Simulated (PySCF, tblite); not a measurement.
# C3H12OSi2: a rotation path, then NMR shifts on frames

Aim: move C3H12OSi2 (`COCC([SiH3])[SiH3]`) away from its starting geometry and see how NMR shifts follow the geometry.

Computed with tblite 0.8.0 and PySCF 2.14.0, with density-fitted response routines of our own, on a single molecule in the gas phase. Atoms count from 0, in the outputs and in this text.

### Step 1. Starting geometry

18 atoms, charge 0, multiplicity 1; geometry from: GFN2-xTB.

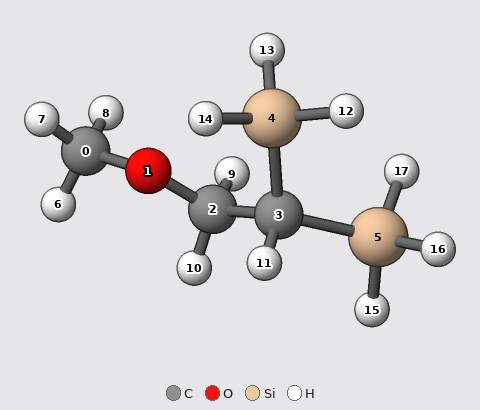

The starting geometry (carbon grey, oxygen red, silicon light orange, hydrogen white), atoms numbered; sticks join atoms by distance.

### Step 2. A band between two rotamers with GFN2-xTB

What the job is given:

```
{"job": {"kind": "neb", "xc": "GFN2-xTB", "basis": "xTB", "atoms": [3, 2, 1, 0], "turn": 120}, "charge": 0, "multiplicity": 1}
C      2.405331    -1.184480    -0.537180
O      1.455772    -0.459194     0.194600
C      0.527679     0.249546    -0.596371
C     -0.525164     0.789294     0.350944
Si    -0.745443    -0.565710     1.681687
Si    -2.090674     1.328863    -0.571328
H      3.038975    -0.516265    -1.133915
H      3.019173    -1.719471     0.185070
H      1.923485    -1.903663    -1.212116
H      0.073056    -0.438467    -1.327698
H      1.037130     1.044640    -1.163623
H     -0.106502     1.663810     0.856752
H     -1.980429    -0.252120     2.414633
H     -0.920413    -1.865843     1.033858
H      0.357859    -0.591396     2.635858
H     -1.739221     2.294754    -1.620193
H     -3.017119     1.961775     0.366194
H     -2.722255     0.170243    -1.208818
```

With the program's defaults for keys left out, this is: GFN2-xTB climbing-image nudged elastic band, gas phase.

On the command line:

```bash
> OMP_NUM_THREADS=1 python probes_run.py task.json out
```

The driver reads the jobs from task.json and runs them one after another.

Standard output:

```text
image   E - E0 / eV
  0       0.0000
  1       0.0158
  2       0.0494
  3       0.0897
  4       0.1124
  5       0.1019
  6       0.0675
  7       0.0361
  8       0.0270
```

The final band, with the dihedral C3–C2–O1–C0:

| image | dihedral (°) | energy (eV) | energy (kcal/mol) |
| --- | --- | --- | --- |
| 0 | 172 | 0.000 | 0.0 |
| 1 | 185 | 0.016 | 0.4 |
| 2 | 199 | 0.049 | 1.1 |
| 3 | 213 | 0.090 | 2.1 |
| 4 | 230 | 0.112 | 2.6 |
| 5 | 245 | 0.102 | 2.4 |
| 6 | 260 | 0.068 | 1.6 |
| 7 | 273 | 0.036 | 0.8 |
| 8 | 281 | 0.027 | 0.6 |

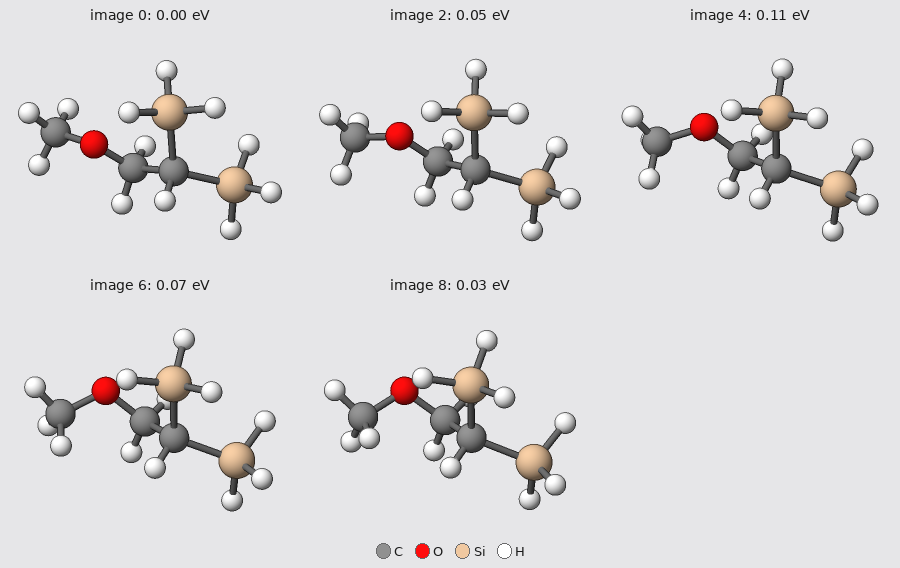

Images along the band.

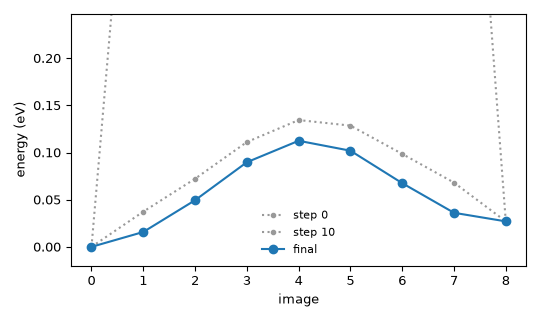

Energy along the band, early and final.

### Step 3. Nuclear shieldings: image 0, PBE0/pcSseg-1

What the job is given:

```
{"job": {"kind": "nmr", "xc": "PBE0", "basis": "pcSseg-1", "pop": false}, "charge": 0, "multiplicity": 1}
C      2.405300    -1.184500    -0.537200
O      1.455800    -0.459200     0.194600
C      0.527700     0.249500    -0.596400
C     -0.525200     0.789300     0.350900
Si    -0.745400    -0.565700     1.681700
Si    -2.090700     1.328900    -0.571300
H      3.039000    -0.516300    -1.133900
H      3.019200    -1.719500     0.185100
H      1.923500    -1.903700    -1.212100
H      0.073100    -0.438500    -1.327700
H      1.037100     1.044600    -1.163600
H     -0.106500     1.663800     0.856800
H     -1.980400    -0.252100     2.414600
H     -0.920400    -1.865800     1.033900
H      0.357900    -0.591400     2.635900
H     -1.739200     2.294800    -1.620200
H     -3.017100     1.961800     0.366200
H     -2.722300     0.170200    -1.208800
```

With the program's defaults for keys left out, this is: GIAO PBE0/pcSseg-1 NMR shielding, non-relativistic, gas phase.

Standard output:

```text
coarse grid: 15032 points
cycle   1  E = -775.0920872183  dE =  3.179e-01  |g| = 5.485e-01  |ddm| = 3.589e+00
cycle   2  E = -775.0262932840  dE =  6.579e-02  |g| = 8.015e-01  |ddm| = 1.207e+00
cycle   3  E = -775.1514501094  dE = -1.252e-01  |g| = 7.015e-02  |ddm| = 8.006e-01
cycle   4  E = -775.1521235514  dE = -6.734e-04  |g| = 3.111e-02  |ddm| = 6.166e-02
cycle   5  E = -775.1523368518  dE = -2.133e-04  |g| = 7.338e-03  |ddm| = 3.037e-02
cycle   6  E = -775.1523493476  dE = -1.250e-05  |g| = 2.059e-03  |ddm| = 8.468e-03
cycle   7  E = -775.1523503445  dE = -9.969e-07  |g| = 3.023e-04  |ddm| = 1.815e-03
final grid: 133152 points
cycle   8  E = -775.1973049458  dE = -2.096e-05  |g| = 1.051e-02  |ddm| = 2.178e-02
cycle   9  E = -775.1972848546  dE =  2.009e-05  |g| = 1.490e-02  |ddm| = 1.574e-02
cycle  10  E = -775.1973257272  dE = -4.087e-05  |g| = 1.218e-03  |ddm| = 9.694e-03
cycle  11  E = -775.1973260532  dE = -3.259e-07  |g| = 1.498e-04  |ddm| = 1.267e-03
cycle  12  E = -775.1973260578  dE = -4.588e-09  |g| = 5.983e-05  |ddm| = 2.132e-04
cycle  13  E = -775.1973260586  dE = -7.831e-10  |g| = 1.962e-05  |ddm| = 6.530e-05
converged SCF energy = -775.1973260586

GIAO shielding tensors (ppm)
atom      isotropic    diamagn.    paramagn.     s11        s22        s33       span
  0 C      126.661     243.075    -116.414     93.869    101.213    184.901     91.032
  1 O      292.346     400.257    -107.911    248.120    312.880    316.039     67.920
  2 C      111.468     249.210    -137.742     78.654     97.183    158.567     79.913
  3 C      181.096     257.264     -76.168    163.491    177.254    202.544     39.054
  4 Si     423.253     880.139    -456.886    390.936    411.593    467.230     76.295
  5 Si     422.393     879.955    -457.563    393.592    400.549    473.036     79.445
  6 H       28.238      28.506      -0.268     24.302     25.464     34.948     10.646
  7 H       27.868      28.538      -0.670     23.738     25.263     34.603     10.865
  8 H       28.489      29.450      -0.961     24.615     26.317     34.536      9.921
  9 H       28.780      34.028      -5.248     24.346     30.004     31.990      7.643
 10 H       27.822      32.586      -4.764     23.476     28.087     31.904      8.428
 11 H       30.675      32.950      -2.275     26.832     28.252     36.940     10.108
 12 H       28.045      29.744      -1.700     24.293     26.436     33.405      9.112
 13 H       28.166      30.294      -2.128     25.126     26.481     32.891      7.765
 14 H       27.572      30.050      -2.478     23.445     26.351     32.919      9.474
 15 H       27.829      28.977      -1.148     24.150     25.812     33.526      9.376
 16 H       27.809      28.892      -1.084     24.254     25.670     33.502      9.248
 17 H       28.005      29.310      -1.305     24.551     26.515     32.949      8.398
```

Wall time 29 s (1 thread of Intel Xeon 6975P-C, shared host); peak memory 0.82 GiB.

Shifts follow as δ = σ(reference) − σ, with reference shieldings (ppm) from runs at the same level and on the same kind of geometry: ¹H TMS 31.72, ¹³C TMS 186.9, ²⁹Si TMS 349.2, ¹⁷O H2O 336.1. The references are single molecules in the gas phase, so shifts against H2O, NH3, PH3, H3PO4 or CFCl3 are not on the usual liquid scales and can be off by tens of ppm. Each atom is listed at this fixed geometry, with no averaging over motion; a spectrum would average atoms that exchange fast.

| atoms | environment | σ (ppm) | δ (ppm) |
| --- | --- | --- | --- |
| C2 | sp3 CH2 bonded to O | 111.5 | 75.5 |
| C0 | methyl carbon bonded to O | 126.7 | 60.3 |
| C3 | sp3 CH bonded to 2 Si | 181.1 | 5.8 |
| H14 | hydrogen on a silicon bonded to C | 27.57 | 4.15 |
| H16 | hydrogen on a silicon bonded to C | 27.81 | 3.91 |
| H10 | hydrogen on an sp3 CH2 bonded to O | 27.82 | 3.89 |
| H15 | hydrogen on a silicon bonded to C | 27.83 | 3.89 |
| H7 | hydrogen on a methyl carbon bonded to O | 27.87 | 3.85 |
| H17 | hydrogen on a silicon bonded to C | 28.01 | 3.71 |
| H12 | hydrogen on a silicon bonded to C | 28.04 | 3.67 |
| H13 | hydrogen on a silicon bonded to C | 28.17 | 3.55 |
| H6 | hydrogen on a methyl carbon bonded to O | 28.24 | 3.48 |
| H8 | hydrogen on a methyl carbon bonded to O | 28.49 | 3.23 |
| H9 | hydrogen on an sp3 CH2 bonded to O | 28.78 | 2.94 |
| H11 | hydrogen on an sp3 CH bonded to 2 Si | 30.67 | 1.04 |
| O1 | ether oxygen | 292.3 | 43.7 |
| Si5 | silicon bonded to C, 3 H | 422.4 | -73.2 |
| Si4 | silicon bonded to C, 3 H | 423.3 | -74.1 |

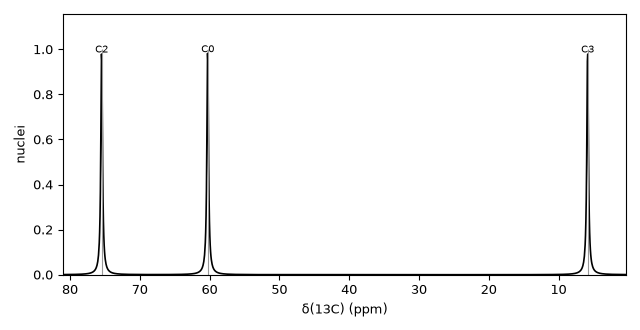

¹³C lines at the computed shifts, without couplings. Lines are broadened to a width of 0.28 ppm (Lorentzian).

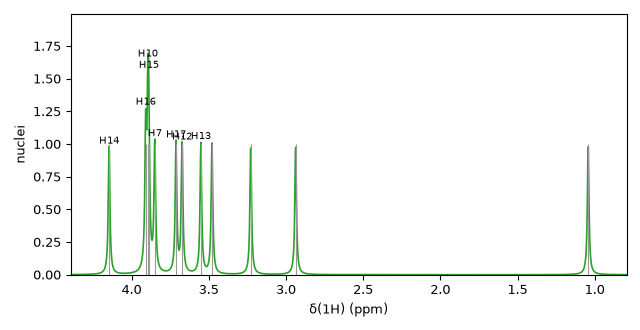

¹H lines at the computed shifts, without couplings. Lines are broadened to a width of 0.01 ppm (Lorentzian).

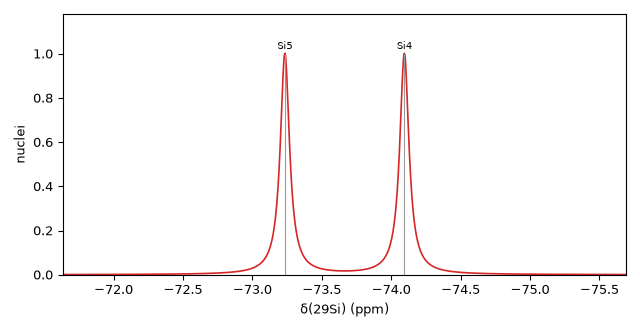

²⁹Si lines at the computed shifts, without couplings. Lines are broadened to a width of 0.08 ppm (Lorentzian).

Orbitals, density, ELF and potential are computed afterwards from the orbital file.

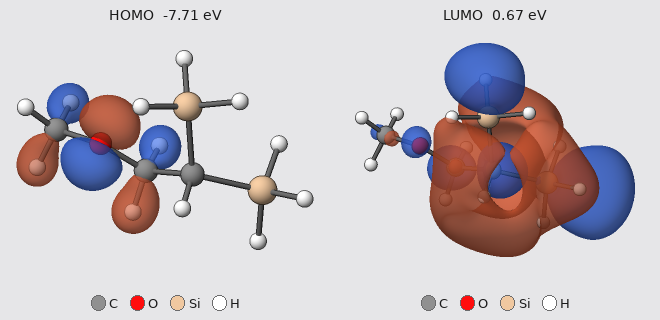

Frontier orbitals at PBE0/pcSseg-1; each surface holds 70 % of the orbital's density, blue and red mark the sign.

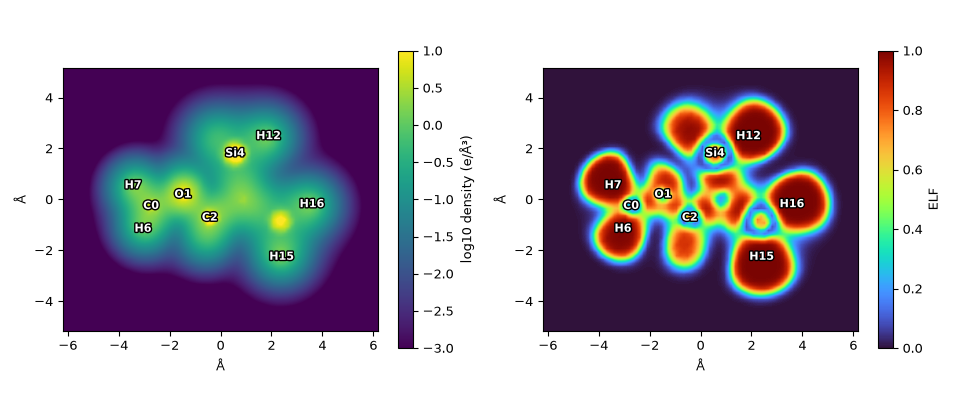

Density (left) and ELF (right) in a plane through or near 9 of the atoms.

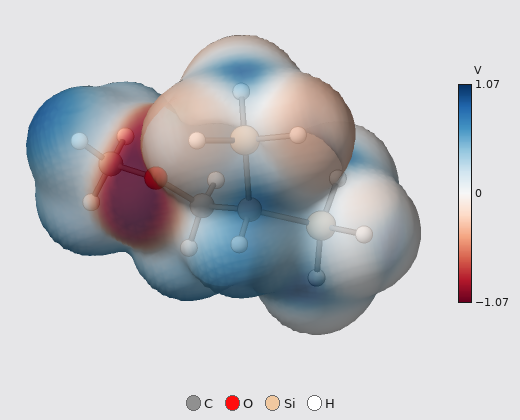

The potential that a unit positive charge feels on the 0.002 e/bohr³ surface, from -1.07 V near O1 to 0.87 V near H9.

### Step 4. Nuclear shieldings: image 2, PBE0/pcSseg-1

What the job is given:

```
{"job": {"kind": "nmr", "xc": "PBE0", "basis": "pcSseg-1", "pop": false}, "charge": 0, "multiplicity": 1}
C      2.512500    -1.080400    -0.523600
O      1.320200    -0.710400     0.110200
C      0.423300     0.043900    -0.675500
C     -0.524500     0.710600     0.302400
Si    -0.804200    -0.558100     1.705400
Si    -2.085100     1.372600    -0.543300
H      3.109800    -0.193000    -0.770400
H      3.060500    -1.699100     0.184600
H      2.330100    -1.649900    -1.442800
H     -0.122100    -0.623400    -1.363800
H      0.970500     0.775000    -1.289700
H      0.009600     1.557700     0.744500
H     -1.967800    -0.099400     2.478700
H     -1.117900    -1.860700     1.122200
H      0.336200    -0.651100     2.610800
H     -1.710200     2.297800    -1.622300
H     -2.888800     2.107600     0.433300
H     -2.860800     0.266700    -1.112300
```

Level: GIAO PBE0/pcSseg-1 NMR shielding, non-relativistic, gas phase.

Standard output:

```text
coarse grid: 15032 points
cycle   1  E = -775.0896509050  dE =  3.169e-01  |g| = 5.526e-01  |ddm| = 3.584e+00
cycle   2  E = -775.0234120571  dE =  6.624e-02  |g| = 8.060e-01  |ddm| = 1.219e+00
cycle   3  E = -775.1498573667  dE = -1.264e-01  |g| = 6.845e-02  |ddm| = 8.091e-01
cycle   4  E = -775.1504969284  dE = -6.396e-04  |g| = 3.054e-02  |ddm| = 5.980e-02
cycle   5  E = -775.1507012236  dE = -2.043e-04  |g| = 7.385e-03  |ddm| = 2.969e-02
cycle   6  E = -775.1507139514  dE = -1.273e-05  |g| = 2.008e-03  |ddm| = 8.512e-03
cycle   7  E = -775.1507148977  dE = -9.463e-07  |g| = 3.142e-04  |ddm| = 1.799e-03
final grid: 133152 points
cycle   8  E = -775.1957707776  dE = -2.165e-05  |g| = 1.031e-02  |ddm| = 2.136e-02
cycle   9  E = -775.1957518038  dE =  1.897e-05  |g| = 1.455e-02  |ddm| = 1.524e-02
cycle  10  E = -775.1957908555  dE = -3.905e-05  |g| = 1.183e-03  |ddm| = 9.400e-03
cycle  11  E = -775.1957911628  dE = -3.073e-07  |g| = 1.522e-04  |ddm| = 1.241e-03
cycle  12  E = -775.1957911676  dE = -4.789e-09  |g| = 5.796e-05  |ddm| = 2.141e-04
cycle  13  E = -775.1957911684  dE = -7.365e-10  |g| = 1.993e-05  |ddm| = 6.527e-05
converged SCF energy = -775.1957911684

GIAO shielding tensors (ppm)
atom      isotropic    diamagn.    paramagn.     s11        s22        s33       span
  0 C      127.263     242.392    -115.129     95.895    101.473    184.422     88.527
  1 O      299.490     401.615    -102.126    243.471    326.361    328.636     85.165
  2 C      111.924     248.832    -136.908     79.365     97.718    158.690     79.326
  3 C      180.226     256.943     -76.718    163.078    176.826    200.774     37.696
  4 Si     422.131     880.189    -458.057    391.311    408.295    466.788     75.477
  5 Si     423.134     879.951    -456.817    397.282    399.368    472.753     75.471
  6 H       28.261      28.964      -0.703     24.051     25.987     34.746     10.694
  7 H       27.890      28.520      -0.630     23.710     25.365     34.596     10.886
  8 H       28.409      28.680      -0.271     24.530     25.644     35.054     10.524
  9 H       28.219      33.332      -5.113     23.736     28.904     32.018      8.282
 10 H       28.221      33.155      -4.934     23.865     29.040     31.757      7.892
 11 H       30.695      33.301      -2.606     26.991     28.427     36.667      9.675
 12 H       28.042      29.708      -1.666     24.268     26.490     33.368      9.100
 13 H       28.027      30.137      -2.110     25.035     26.151     32.896      7.861
 14 H       27.571      30.019      -2.448     23.333     26.518     32.862      9.530
 15 H       27.835      28.962      -1.127     24.121     25.846     33.537      9.416
 16 H       27.839      28.935      -1.096     24.291     25.780     33.446      9.155
 17 H       27.972      29.208      -1.236     24.537     26.399     32.980      8.443
```

Run time: 25 s. Hardware: 1 thread of Intel Xeon 6975P-C, shared host; peak memory 0.83 GiB.

In short: δ C2 75.0, C0 59.7, C3 6.7, O1 36.6, H14 4.15, H15 3.88 ppm.

### Step 5. Shielding tensors: image 4, PBE0/pcSseg-1

What the job is given:

```
{"job": {"kind": "nmr", "xc": "PBE0", "basis": "pcSseg-1", "pop": false}, "charge": 0, "multiplicity": 1}
C      2.537200    -0.966400    -0.452100
O      1.191800    -1.000800    -0.066600
C      0.317700    -0.133900    -0.773300
C     -0.499200     0.642200     0.246200
Si    -0.795600    -0.563300     1.701100
Si    -2.053000     1.410000    -0.523000
H      2.970100     0.035200    -0.328800
H      3.060300    -1.665700     0.197900
H      2.663900    -1.280600    -1.495300
H     -0.339200    -0.755500    -1.397700
H      0.880500     0.530700    -1.439900
H      0.127900     1.455700     0.626400
H     -1.867300     0.007300     2.530300
H     -1.238200    -1.848900     1.169400
H      0.388200    -0.727100     2.540600
H     -1.671700     2.273900    -1.650000
H     -2.733200     2.235200     0.475000
H     -2.949000     0.358400    -1.012000
```

With the program's defaults for keys left out, this is: GIAO PBE0/pcSseg-1 NMR shielding, non-relativistic, gas phase.

Standard output:

```text
coarse grid: 15032 points
cycle   1  E = -775.0864435188  dE =  3.029e-01  |g| = 5.559e-01  |ddm| = 3.582e+00
cycle   2  E = -775.0220441161  dE =  6.440e-02  |g| = 8.036e-01  |ddm| = 1.233e+00
cycle   3  E = -775.1472516941  dE = -1.252e-01  |g| = 6.916e-02  |ddm| = 8.227e-01
cycle   4  E = -775.1478973065  dE = -6.456e-04  |g| = 3.127e-02  |ddm| = 6.102e-02
cycle   5  E = -775.1481123424  dE = -2.150e-04  |g| = 7.703e-03  |ddm| = 3.108e-02
cycle   6  E = -775.1481263281  dE = -1.399e-05  |g| = 1.914e-03  |ddm| = 8.882e-03
cycle   7  E = -775.1481271865  dE = -8.585e-07  |g| = 3.452e-04  |ddm| = 1.741e-03
final grid: 133152 points
cycle   8  E = -775.1931405457  dE = -2.194e-05  |g| = 1.029e-02  |ddm| = 2.071e-02
cycle   9  E = -775.1931210349  dE =  1.951e-05  |g| = 1.459e-02  |ddm| = 1.569e-02
cycle  10  E = -775.1931608814  dE = -3.985e-05  |g| = 1.189e-03  |ddm| = 9.638e-03
cycle  11  E = -775.1931611914  dE = -3.100e-07  |g| = 1.572e-04  |ddm| = 1.257e-03
cycle  12  E = -775.1931611965  dE = -5.042e-09  |g| = 5.523e-05  |ddm| = 2.129e-04
cycle  13  E = -775.1931611971  dE = -6.482e-10  |g| = 2.075e-05  |ddm| = 6.423e-05
converged SCF energy = -775.1931611971

GIAO shielding tensors (ppm)
atom      isotropic    diamagn.    paramagn.     s11        s22        s33       span
  0 C      126.876     242.571    -115.695     93.474    103.830    183.324     89.850
  1 O      309.082     400.951     -91.869    233.231    332.971    361.043    127.813
  2 C      111.744     247.948    -136.204     76.917     96.701    161.614     84.697
  3 C      180.041     257.342     -77.301    160.325    179.410    200.389     40.064
  4 Si     422.659     880.240    -457.582    391.616    410.663    465.696     74.081
  5 Si     423.610     880.038    -456.428    397.787    400.103    472.940     75.153
  6 H       28.269      29.749      -1.481     23.940     26.316     34.550     10.609
  7 H       27.963      28.520      -0.557     23.845     25.351     34.692     10.847
  8 H       28.235      28.421      -0.187     24.046     25.484     35.173     11.128
  9 H       27.831      32.768      -4.937     22.589     28.976     31.927      9.337
 10 H       28.360      33.255      -4.895     23.658     29.776     31.645      7.987
 11 H       30.644      33.676      -3.032     27.032     28.759     36.140      9.108
 12 H       28.030      29.712      -1.683     24.283     26.482     33.324      9.041
 13 H       27.939      30.091      -2.151     24.921     26.017     32.880      7.959
 14 H       27.594      30.009      -2.415     23.406     26.577     32.798      9.392
 15 H       27.890      29.016      -1.126     24.157     25.938     33.575      9.418
 16 H       27.869      28.992      -1.123     24.343     25.786     33.479      9.137
 17 H       28.009      29.233      -1.224     24.565     26.418     33.043      8.478
```

Run time: 26 s. Hardware: 1 thread of Intel Xeon 6975P-C, shared host; peak memory 0.83 GiB.

In short: δ C2 75.2, C0 60.0, C3 6.9, O1 27.0, H14 4.12, H9 3.89 ppm.

(Continued in part 2 of 2.)
